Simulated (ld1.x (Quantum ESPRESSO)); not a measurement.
# Run report: Pa, pseudopotential generation

System: protactinium (Pa, Z = 91), core [Rn], reference valence 5f2 6d1 7s2 7p0, valence charge 5.
Method: ultrasoft potential, BLYP, scalar-relativistic, made with ld1.x (Quantum ESPRESSO) 7.5.

**The input**
```
 &input
   title='Pa', zed=91., rel=1, dft='BLYP', iswitch=3,
   config='[Rn] 5f2 6d1 7s2 7p0',
   nld=4, rlderiv=4.85, eminld=-2.0, emaxld=5.0, deld=0.02
 /
 &inputp
   pseudotype=3, tm=.true., lloc=-1, rcloc=2.00,
   nlcc=.true.,
   which_augfun='PSQ', rmatch_augfun_nc=.true.,
   file_pseudopw='Pa.UPF', file_wfcaegen='ae.wfc', file_wfcncgen='nc.wfc', file_beta='beta', file_chi='chi', file_wfcusgen='us.wfc'
 /
8
7S  1  0   2.00   0.00  3.55  4.35  0.0
7S  1  0   0.00   3.05  3.55  4.35  0.0
7P  2  1   0.00   0.00  3.50  4.45  0.0
7P  2  1   0.00   0.90  3.50  4.45  0.0
6D  3  2   1.00   0.00  2.70  3.15  0.0
6D  3  2   0.00   3.85  2.70  3.15  0.0
5F  4  3   2.00   0.00  1.50  1.80  0.0
5F  4  3   0.00   0.30  1.50  1.80  0.0
 &test
   configts(1)='5f2 6d1 7s2 7p0'
 /
```

Hardware: 1 CPU thread, shared host.

Launched with:
```bash
ld1.x < Pa.in > Pa.out
```

**Log**
```
     Program LD1 v.7.5
     --------------------------- All-electron run ----------------------------

     Pa
     scalar relativistic calculation

     atomic number is 91.00
     dft =BLYP   lsd =0 sic =0 latt =0  beta=0.20 tr2=1.0E-14
     Exchange-correlation= BLYP
                           (   1   3   1   3   0   0   0)
     mesh =1291 r(mesh) = 100.90107 a.u. xmin = -7.00 dx = 0.01250
     1 Ry =  13.60569312 eV, c = 137.03599908

     n l     nl                  e(Ry)          e(Ha)          e(eV)
     1 0     1S 1( 2.00)     -8310.0549     -4155.0274   -113064.0565
     2 0     2S 1( 2.00)     -1547.2399      -773.6199    -21051.2711
     2 1     2P 1( 6.00)     -1289.3647      -644.6824    -17542.7005
     3 0     3S 1( 2.00)      -389.0960      -194.5480     -5293.9206
     3 1     3P 1( 6.00)      -317.3510      -158.6755     -4317.7802
     4 0     4S 1( 2.00)       -98.3638       -49.1819     -1338.3077
     4 1     4P 1( 6.00)       -74.9318       -37.4659     -1019.4994
     3 2     3D 1(10.00)      -254.2642      -127.1321     -3459.4403
     5 0     5S 1( 2.00)       -21.6402       -10.8201      -294.4296
     5 1     5P 1( 6.00)       -14.4513        -7.2257      -196.6201
     4 2     4D 1(10.00)       -51.0581       -25.5290      -694.6808
     6 0     6S 1( 2.00)        -3.3432        -1.6716       -45.4872
     5 2     5D 1(10.00)        -6.8217        -3.4109       -92.8140
     4 3     4F 1(14.00)       -25.6196       -12.8098      -348.5728
     6 1     6P 1( 6.00)        -1.6298        -0.8149       -22.1743
     5 3     5F 1( 2.00)        -0.1556        -0.0778        -2.1173
     6 2     6D 1( 1.00)        -0.1614        -0.0807        -2.1964
     7 0     7S 1( 2.00)        -0.2953        -0.1477        -4.0180
     7 1     7P 1( 0.00)        -0.0773        -0.0387        -1.0523

     final scf error:  5.6E-15 reached in  31 iterations

     Etot =  -54414.329220 Ry,  -27207.164610 Ha, -740344.664862 eV

     Ekin =   63792.192922 Ry,   31896.096461 Ha,  867937.000539 eV
     Encl = -137570.296792 Ry,  -68785.148396 Ha,-1871739.240985 eV
     Eh   =   20291.553636 Ry,   10145.776818 Ha,  276080.651753 eV
     Exc  =    -927.778986 Ry,    -463.889493 Ha,  -12623.076169 eV

     normalization and overlap integrals

     s(1S/1S) =  1.000000  <r> =   0.0139  <r2> =    0.0003  r(max) =   0.0082
     s(2S/2S) =  1.000000  <r> =   0.0582  <r2> =    0.0040  r(max) =   0.0492
     s(2P/2P) =  1.000000  <r> =   0.0541  <r2> =    0.0036  r(max) =   0.0419
     s(3S/3S) =  1.000000  <r> =   0.1502  <r2> =    0.0258  r(max) =   0.1390
     s(3P/3P) =  1.000000  <r> =   0.1543  <r2> =    0.0276  r(max) =   0.1407
     s(4S/4S) =  1.000000  <r> =   0.3258  <r2> =    0.1197  r(max) =   0.3093
     s(4P/4P) =  1.000000  <r> =   0.3507  <r2> =    0.1396  r(max) =   0.3293
     s(3D/3D) =  1.000000  <r> =   0.1403  <r2> =    0.0230  r(max) =   0.1152
     s(5S/5S) =  1.000000  <r> =   0.6817  <r2> =    0.5192  r(max) =   0.6467
     s(5P/5P) =  1.000000  <r> =   0.7680  <r2> =    0.6617  r(max) =   0.7147
     s(4D/4D) =  1.000000  <r> =   0.3643  <r2> =    0.1527  r(max) =   0.3334
     s(6S/6S) =  1.000000  <r> =   1.5081  <r2> =    2.5407  r(max) =   1.3863
     s(5D/5D) =  1.000000  <r> =   0.9069  <r2> =    0.9342  r(max) =   0.8201
     s(4F/4F) =  1.000000  <r> =   0.3623  <r2> =    0.1539  r(max) =   0.2906
     s(6P/6P) =  1.000000  <r> =   1.8653  <r2> =    3.9192  r(max) =   1.6514
     s(5F/5F) =  1.000000  <r> =   1.6207  <r2> =    3.4096  r(max) =   1.1070
     s(6D/6D) =  1.000000  <r> =   3.3599  <r2> =   13.5961  r(max) =   2.4946
     s(7S/7S) =  1.000000  <r> =   4.1424  <r2> =   19.4355  r(max) =   3.5400
     s(7P/7P) =  1.000000  <r> =   6.3479  <r2> =   46.6158  r(max) =   5.1507

     ------------------------ End of All-electron run ------------------------

     --------------------- Generating US pseudopotential ---------------------

      Generating local potential from pseudized AE potential:
      Matching radius rcloc =   2.0000

      Local pseudo, rcloc= 1.992 Estimated cut-off energy=     6.34 Ry

      Computing core charge for nlcc:

       r > 2.53 : true rho core
       r < 2.53 : rho core = a sin(br)/r    a=   1.74  b=   1.07

      Integrated core pseudo-charge :   5.29
      Wfc-us  7S rcutus= 4.324  Estimated cut-off energy=     6.79 Ry
      Wfc-us  7S rcutus= 4.324  Estimated cut-off energy=     3.78 Ry
      Wfc-us  7P rcutus= 4.433  Estimated cut-off energy=     3.68 Ry
      Wfc-us  7P rcutus= 4.433  Estimated cut-off energy=     5.74 Ry
      Wfc-us  6D rcutus= 3.124  Estimated cut-off energy=    11.64 Ry
      Wfc-us  6D rcutus= 3.124  Estimated cut-off energy=    12.32 Ry
      Wfc-us  5F rcutus= 1.802  Estimated cut-off energy=    48.40 Ry
      Wfc-us  5F rcutus= 1.802  Estimated cut-off energy=    50.98 Ry

     Q pseudized with Bessel functions
     Expected ecutrho=     261.4238 due to l1=  3   l2=  3

       Warning: n=1, l=0 expected 0 nodes, found 1
       Setting wfc to zero for this iteration
       (This warning will only be printed once per wavefunction)

       Zero norm: self consistency problem; state:  3 (l=  0, j=0.0)

 %%%%%%%%%%%%%%%%%%%%%%%%%%%%%%%%%%%%%%%%%%%%%%%%%%%%%%%%%%%%%%%%%%%%%%%%%%%%%%
     Error in routine chargeps (1):
     negative rho
 %%%%%%%%%%%%%%%%%%%%%%%%%%%%%%%%%%%%%%%%%%%%%%%%%%%%%%%%%%%%%%%%%%%%%%%%%%%%%%

     stopping ...
```

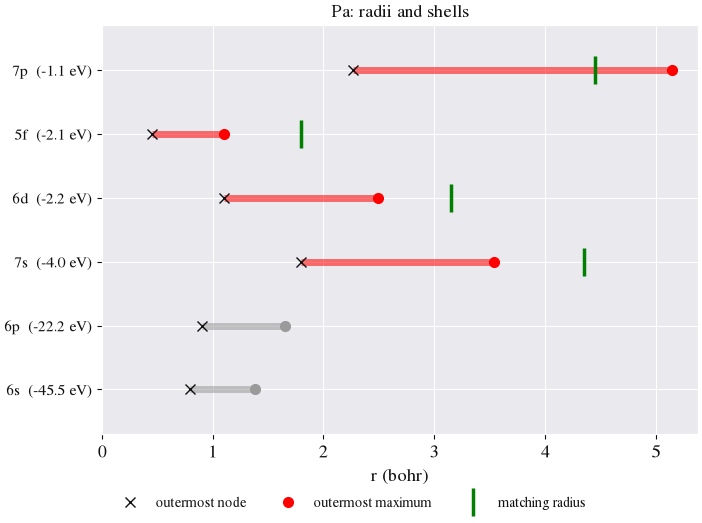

Outer shells of the all-electron reference atom: each bar runs from the outermost node (or the nucleus) to the outermost maximum of u(r); the tick is the radius chosen for the pseudo-wave. Shells without a tick have no pseudo-wave of their own. Levels, nodes and maxima are from ld1.x, scalar-relativistic.

- Radii against the shells: 7s: 4.35 bohr, outside the maximum; 6d: 3.15 bohr, outside the maximum; 5f: 1.80 bohr, outside the maximum; 7p: 4.45 bohr, between node and maximum.

**Outcome**

```
quantity                value
 outcome  ended with an error
```

**What went wrong**

The generator stopped with the message “chargeps: negative rho”. In words: the spherical valence density built from the smooth waves and the augmentation charge turned negative at some radius.

Timing: the run behind this lasted 0.18 s of wall time on one thread (processor not recorded).
